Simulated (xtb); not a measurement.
Geometry relaxation of C3H2F2O (part 1 of 3)

The run: geometry relaxation of C3H2F2O. Method and program: GFN2-xTB (xtb 6.7.1).

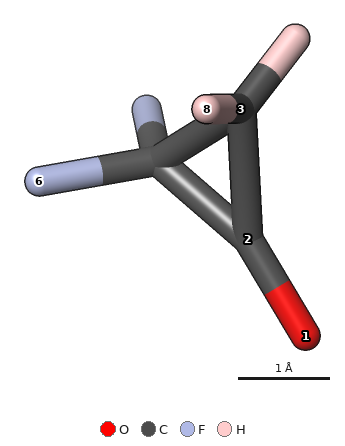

The input geometry (stick view, seen at a tilt; atoms are numbered from 1 in the order of the input).

**Input file (struc.tmol)**
```
$coord
     -1.756538227362     -1.395317078640      3.602536089464  o
     -0.785955992493     -0.585380461625      1.625240056223  c
      1.408847517692     -1.037856484906     -0.381970341571  c
     -0.658720732522      1.048571232032     -0.469048921393  c
     -2.432890104627      1.264264571897     -2.439787604982  f
      0.159870830143      3.495615385333     -0.130995814959  f
      1.098100953759     -2.350138997630     -1.869921794840  h
      3.089588830196     -0.455235023422      0.226370292469  h
$end
```

**File xcontrol**
```
$opt
   engine=rf
$end
```

Run on 1 thread of Intel Xeon @ 2.70GHz, 189 GiB of memory available, shared host.

Run as:
```bash
xtb struc.tmol -I xcontrol --chrg 0 -o normal --gfn2 > struc.out
```

**Log**
```
* xtb version 6.7.1
   ID    Z sym.   atoms
    1    8 o      1
    2    6 c      2-4
    3    9 f      5, 6
    4    1 h      7, 8

           -------------------------------------------------
          |                Calculation Setup                |
           -------------------------------------------------

          program call               : xtb struc.tmol -I xcontrol --chrg 0 -o normal --gfn2
          coordinate file            : struc.tmol
          omp threads                :                     1

           -------------------------------------------------
          |                 G F N 2 - x T B                 |
           -------------------------------------------------

      * Hamiltonian:
        H0-scaling (s, p, d)           1.850000    2.230000    2.230000
        zeta-weighting                 0.500000
      * Dispersion:
        s8                             2.700000
        a1                             0.520000
        a2                             5.000000
        s9                             5.000000
      * Repulsion:
        kExp                           1.500000    1.000000
        rExp                           1.000000
      * Coulomb:
        alpha                          2.000000
        third order                    shell-resolved
        anisotropic                    true
        a3                             3.000000
        a5                             4.000000
        cn-shift                       1.200000
        cn-exp                         4.000000
        max-rad                        5.000000

          ...................................................
          :                      SETUP                      :
          :.................................................:
          :  # basis functions                  26          :
          :  # atomic orbitals                  26          :
          :  # shells                           14          :
          :  # electrons                        34          :
          :  max. iterations                   250          :
          :  Hamiltonian                  GFN2-xTB          :
          :  restarted?                      false          :
          :  GBSA solvation                  false          :
          :  PC potential                    false          :
          :  electronic temp.          300.0000000     K    :
          :  accuracy                    1.0000000          :
          :  -> integral cutoff          0.2500000E+02      :
          :  -> integral neglect         0.1000000E-07      :
          :  -> SCF convergence          0.1000000E-05 Eh   :
          :  -> wf. convergence          0.1000000E-03 e    :
          :  Broyden damping             0.4000000          :
          :  net charge                          0          :
          :  unpaired electrons                  0          :
          ...................................................

 iter      E             dE          RMSdq      gap      omega  full diag
   1    -20.9747875 -0.209748E+02  0.488E+00    3.09       0.0  T
   2    -21.0063148 -0.315273E-01  0.272E+00    2.49       1.0  T
   3    -21.0136775 -0.736263E-02  0.180E+00    2.85       1.0  T
   4    -21.0194831 -0.580562E-02  0.249E-01    2.64       1.0  T
   5    -21.0198350 -0.351877E-03  0.940E-02    2.68       1.0  T
   6    -21.0198475 -0.125165E-04  0.370E-02    2.68       1.0  T
   7    -21.0198480 -0.570342E-06  0.143E-02    2.68       2.5  T
   8    -21.0198485 -0.429479E-06  0.339E-03    2.68      10.4  T
   9    -21.0198485 -0.556288E-08  0.105E-03    2.68      33.7  T
  10    -21.0198485 -0.410344E-08  0.200E-04    2.68     177.0  T
  11    -21.0198485 -0.970388E-10  0.221E-05    2.68    1599.8  T

   *** convergence criteria satisfied after 11 iterations ***

         #    Occupation            Energy/Eh            Energy/eV
      -------------------------------------------------------------
         1        2.0000           -0.8666645             -23.5831
       ...           ...                  ...                  ...
        11        2.0000           -0.5792262             -15.7615
        12        2.0000           -0.5464774             -14.8704
        13        2.0000           -0.5397134             -14.6863
        14        2.0000           -0.5355890             -14.5741
        15        2.0000           -0.5274600             -14.3529
        16        2.0000           -0.4804484             -13.0737
        17        2.0000           -0.4494050             -12.2289 (HOMO)
        18                         -0.3509951              -9.5511 (LUMO)
        19                         -0.1460372              -3.9739
        20                         -0.0542069              -1.4750
        21                         -0.0107054              -0.2913
        22                          0.0190583               0.5186
       ...                                ...                  ...
        26                          0.6318830              17.1944
      -------------------------------------------------------------
                  HL-Gap            0.0984099 Eh            2.6779 eV
             Fermi-level           -0.4002001 Eh          -10.8900 eV

 SCC (total)                   0 d,  0 h,  0 min,  0.009 sec
 SCC setup                      ...        0 min,  0.000 sec (  1.598%)
 Dispersion                     ...        0 min,  0.000 sec (  0.848%)
 classical contributions        ...        0 min,  0.000 sec (  0.291%)
 integral evaluation            ...        0 min,  0.001 sec ( 14.164%)
 iterations                     ...        0 min,  0.004 sec ( 49.588%)
 molecular gradient             ...        0 min,  0.003 sec ( 30.552%)
 printout                       ...        0 min,  0.000 sec (  2.670%)

         :::::::::::::::::::::::::::::::::::::::::::::::::::::
         ::                     SUMMARY                     ::
         :::::::::::::::::::::::::::::::::::::::::::::::::::::
         :: total energy             -20.872571112890 Eh    ::
         :: gradient norm              0.205263474879 Eh/a0 ::
         :: HOMO-LUMO gap              2.677870164221 eV    ::
         ::.................................................::
         :: SCC energy               -21.019847116540 Eh    ::
         :: -> isotropic ES            0.044342930908 Eh    ::
         :: -> anisotropic ES          0.001054696421 Eh    ::
         :: -> anisotropic XC         -0.006156677348 Eh    ::
         :: -> dispersion             -0.003576870265 Eh    ::
         :: repulsion energy           0.147276003651 Eh    ::
         :: add. restraining           0.000000000000 Eh    ::
         :: total charge              -0.000000000000 e     ::
         :::::::::::::::::::::::::::::::::::::::::::::::::::::

      -----------------------------------------------------------
     |                   =====================                   |
     |                        A N C O P T                        |
     |                   =====================                   |
     |               Approximate Normal Coordinate               |
     |                Rational Function Optimizer                |
      -----------------------------------------------------------
      -----------------------------------------------------------
     |                   =====================                   |
     |                        A N C O P T                        |
     |                   =====================                   |
     |               Approximate Normal Coordinate               |
     |                Rational Function Optimizer                |
      -----------------------------------------------------------

          ...................................................
          :                      SETUP                      :
          :.................................................:
          :   optimization level            normal          :
          :   max. optcycles                   200          :
          :   ANC micro-cycles                  20          :
          :   degrees of freedom                18          :
          :.................................................:
          :   RF solver                   davidson          :
          :   write xtbopt.log                true          :
          :   linear?                        false          :
          :   energy convergence         0.5000000E-05 Eh   :
          :   grad. convergence          0.1000000E-02 Eh/α :
          :   maxmium RF displ.          1.0000000          :
          :   Hlow (freq-cutoff)         0.1000000E-01      :
          :   Hmax (freq-cutoff)         5.0000000          :
          :   S6 in model hess.         20.0000000          :
          ...................................................

generating ANC from exact Hessian ...
Using Lindh-Hessian (1995)
 Shifting diagonal of input Hessian by    0.0000000000000000
 Lowest  eigenvalues of input Hessian
    0.000000    0.000000    0.000000    0.000000    0.000000    0.000000
    0.032651    0.036862    0.046442    0.048945    0.065904    0.167935
    0.171672    0.226980    0.259325    0.340215    0.444042    0.573643
 Highest eigenvalues
    0.651063    1.285908    1.425602    1.549756    1.588252    2.379316

........................................................................
.............................. CYCLE    1 ..............................
........................................................................

 iter      E             dE          RMSdq      gap      omega  full diag
   1    -21.0198485 -0.210198E+02  0.942E-06    2.68       0.0  T
   2    -21.0198485 -0.241585E-12  0.527E-06    2.68    6710.3  T
   3    -21.0198485 -0.817124E-13  0.323E-06    2.68   10931.4  T
     SCC iter.                  ...        0 min,  0.002 sec
     gradient                   ...        0 min,  0.003 sec
 * total energy  :   -20.8725711 Eh     change       -0.8597567E-12 Eh
   gradient norm :     0.2052635 Eh/α   predicted     0.0000000E+00 (-100.00%)
   displ. norm   :     0.2644146 α      lambda       -0.3283716E-01
   maximum displ.:     0.1537611 α      in ANC's #2, #14, #9, ...

........................................................................
.............................. CYCLE    2 ..............................
........................................................................

 iter      E             dE          RMSdq      gap      omega  full diag
   1    -21.0437448 -0.210437E+02  0.489E-01    3.03       0.0  T
   2    -21.0438598 -0.114993E-03  0.303E-01    2.98       1.0  T
   3    -21.0438265  0.332925E-04  0.131E-01    3.01       1.0  T
   4    -21.0438923 -0.658656E-04  0.164E-02    2.99       2.2  T
   5    -21.0438928 -0.436837E-06  0.100E-02    2.99       3.5  T
   6    -21.0438929 -0.114287E-06  0.393E-03    2.99       9.0  T
   7    -21.0438929 -0.803346E-08  0.724E-04    2.99      48.8  T
   8    -21.0438929 -0.119051E-08  0.347E-04    2.99     101.8  T
     SCC iter.                  ...        0 min,  0.003 sec
     gradient                   ...        0 min,  0.003 sec
 * total energy  :   -20.8941223 Eh     change       -0.2155118E-01 Eh
   gradient norm :     0.0721979 Eh/α   predicted    -0.1756649E-01 ( -18.49%)
   displ. norm   :     0.1454470 α      lambda       -0.7282111E-02
   maximum displ.:     0.0787061 α      in ANC's #4, #14, #7, ...

........................................................................
.............................. CYCLE    3 ..............................
........................................................................

 iter      E             dE          RMSdq      gap      omega  full diag
   1    -21.0540318 -0.210540E+02  0.287E-01    3.10       0.0  T
   2    -21.0540752 -0.433855E-04  0.163E-01    3.09       1.0  T
   3    -21.0540721  0.310776E-05  0.712E-02    3.10       1.0  T
   4    -21.0540842 -0.120982E-04  0.909E-03    3.10       3.9  T
   5    -21.0540844 -0.197314E-06  0.481E-03    3.10       7.3  T
   6    -21.0540844 -0.242135E-07  0.204E-03    3.10      17.3  T
   7    -21.0540844 -0.229328E-08  0.458E-04    3.10      77.1  T
   8    -21.0540844 -0.574609E-09  0.157E-04    3.10     224.7  T
     SCC iter.                  ...        0 min,  0.003 sec
     gradient                   ...        0 min,  0.003 sec
 * total energy  :   -20.8982548 Eh     change       -0.4132530E-02 Eh
   gradient norm :     0.0294193 Eh/α   predicted    -0.3718082E-02 ( -10.03%)
   displ. norm   :     0.0602407 α      lambda       -0.1098274E-02
   maximum displ.:     0.0294954 α      in ANC's #8, #6, #14, ...

........................................................................
.............................. CYCLE    4 ..............................
........................................................................

 iter      E             dE          RMSdq      gap      omega  full diag
   1    -21.0513714 -0.210514E+02  0.132E-01    3.03       0.0  T
   2    -21.0514060 -0.345989E-04  0.746E-02    3.05       1.0  T
   3    -21.0514080 -0.205933E-05  0.373E-02    3.05       1.0  T
   4    -21.0514086 -0.613044E-06  0.556E-03    3.05       6.4  T
   5    -21.0514087 -0.712601E-07  0.212E-03    3.05      16.6  T
   6    -21.0514087 -0.187122E-07  0.576E-04    3.05      61.4  T
   7    -21.0514087 -0.173628E-09  0.225E-04    3.05     157.0  T
     SCC iter.                  ...        0 min,  0.002 sec
     gradient                   ...        0 min,  0.003 sec
 * total energy  :   -20.8989740 Eh     change       -0.7191942E-03 Eh
   gradient norm :     0.0100592 Eh/α   predicted    -0.5511318E-03 ( -23.37%)
   displ. norm   :     0.0685248 α      lambda       -0.4003847E-03
   maximum displ.:     0.0371906 α      in ANC's #5, #1, #8, ...

........................................................................
.............................. CYCLE    5 ..............................
........................................................................

 iter      E             dE          RMSdq      gap      omega  full diag
   1    -21.0504636 -0.210505E+02  0.122E-01    3.03       0.0  T
   2    -21.0504679 -0.428740E-05  0.701E-02    3.03       1.0  T
   3    -21.0504674  0.498188E-06  0.193E-02    3.03       1.8  T
   4    -21.0504685 -0.112580E-05  0.287E-03    3.03      12.3  T
   5    -21.0504685 -0.833375E-08  0.954E-04    3.03      37.1  T
   6    -21.0504685 -0.104618E-08  0.380E-04    3.03      93.1  T
     SCC iter.                  ...        0 min,  0.002 sec
     gradient                   ...        0 min,  0.003 sec
 * total energy  :   -20.8992170 Eh     change       -0.2430193E-03 Eh
   gradient norm :     0.0070092 Eh/α   predicted    -0.2011322E-03 ( -17.24%)
   displ. norm   :     0.0276481 α      lambda       -0.8323370E-04
   maximum displ.:     0.0155809 α      in ANC's #5, #6, #1, ...

........................................................................
.............................. CYCLE    6 ..............................
........................................................................

 iter      E             dE          RMSdq      gap      omega  full diag
   1    -21.0506849 -0.210507E+02  0.476E-02    3.03       0.0  T
   2    -21.0506861 -0.123949E-05  0.283E-02    3.03       1.2  T
   3    -21.0506860  0.883772E-07  0.991E-03    3.03       3.6  T
   4    -21.0506863 -0.288869E-06  0.156E-03    3.03      22.6  T
   5    -21.0506863 -0.362169E-08  0.694E-04    3.03      50.9  T
   6    -21.0506863 -0.128469E-08  0.174E-04    3.03     203.0  T
     SCC iter.                  ...        0 min,  0.002 sec
     gradient                   ...        0 min,  0.003 sec
 * total energy  :   -20.8992706 Eh     change       -0.5353845E-04 Eh
   gradient norm :     0.0035590 Eh/α   predicted    -0.4164950E-04 ( -22.21%)
   displ. norm   :     0.0143800 α      lambda       -0.2339271E-04
   maximum displ.:     0.0074839 α      in ANC's #4, #3, #5, ...

........................................................................
.............................. CYCLE    7 ..............................
........................................................................
```

Time and hardware: the xtb run behind this (8 atoms in its input) took 0.14 s on one thread of Intel Xeon at 2.7 GHz. The machine was shared with other jobs, which can slow a run.
